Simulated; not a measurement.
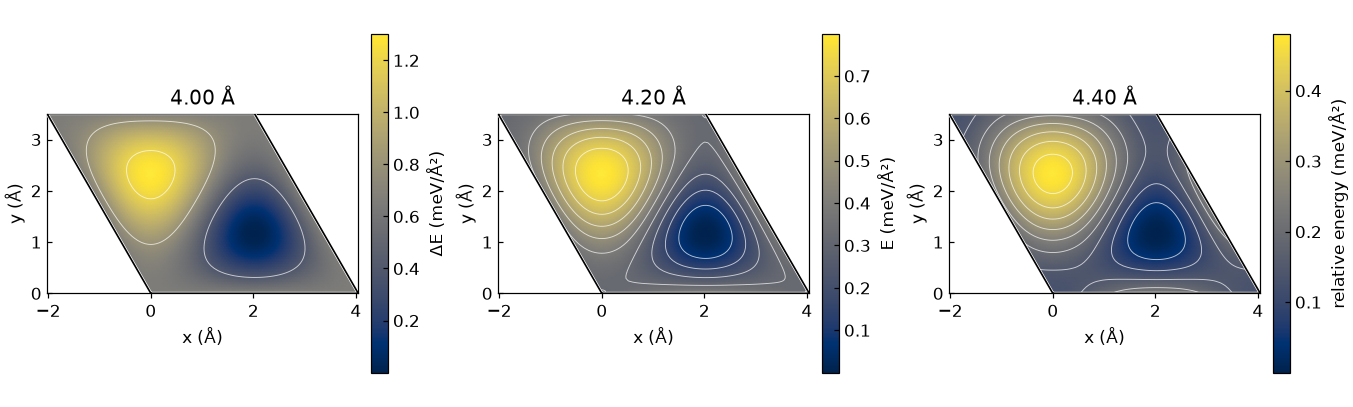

Three maps of one series, each from its own lowest grid point and on its own colour scale; the layer distance changes from map to map. A bilayer with Sb on Ge (4 atoms in the cell). The upper layer of a bilayer is slid over the lower one; relaxed at each slide: nothing; the origin of the map has Sb4 above Ge1. Places are given modulo a cell vector. The map is drawn in real space over the plane of the slide. The scan uses a 9 × 9 grid. All energies are given in meV/Å² relative to the lowest grid point. At a held distance the lowest stacking need not be the one that binds best once the distance relaxes. These are results of DFT PBE+D3(BJ), scalar-relativistic, plane waves, PAW, not measurements. Settings: cutoff 420 eV, k-mesh 9×9×1, gaussian smearing 0.1 eV, no spin polarisation.

The picture shows a smooth colour map with a few white contour lines, the outline of one cell of the plane. Between grid points the surface is interpolated.

The span runs from the lowest to the highest grid point; passes are read from the interpolated surfaces.

| layer distance | lowest grid point | span (meV/Å²) | easiest pass (meV/Å²) |
| --- | --- | --- | --- |
| 4.00 Å | Sb above a hollow | 1.30 | 0.65 |
| 4.20 Å | Sb above a hollow | 0.80 | 0.32 |
| 4.40 Å | Sb above a hollow | 0.48 | 0.14 |

> One more map of the series was computed, for the layer distance 3.80 Å. What do you expect for it?

A straight line of ln(span) against the layer distance through the 3 maps has the slope −2.5 per Å (a decay length of 0.40 Å) and gives 2.15 meV/Å² at 3.80 Å. The computed span is 2.07 meV/Å², below the fit by 4 %. The lowest grid point is Sb above a hollow, as for 4.00 Å, 4.20 Å and 4.40 Å. The easiest pass out of the lowest well is about 1.2 meV/Å².

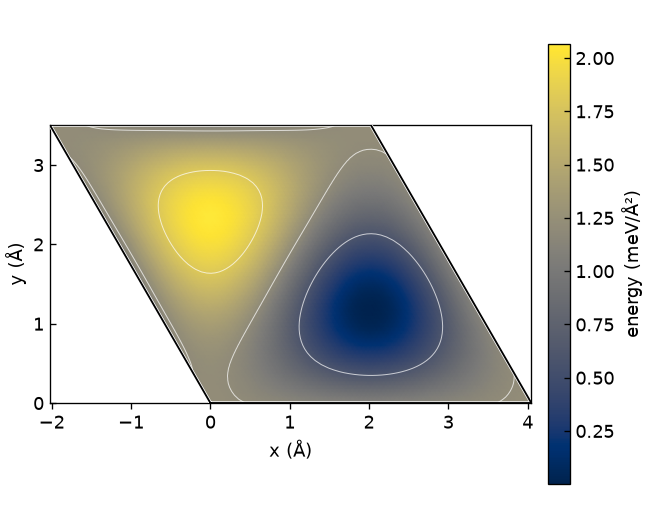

The map for 3.80 Å.

PAW datasets: the set soft_1.

Time and hardware: 4 timed runs behind this (inputs of 4 atoms) took 7.5 to 9.1 min of wall time each, on one thread of various Arm Neoverse and Intel Xeon processors. Launch command: `dft run input.yaml --threads 1 --pin off --max-ram 3072MiB --backend cpu --events-out ev --progress --plain --runs-dir out`. The hosts were shared, so the times are rough. The program was a development build.
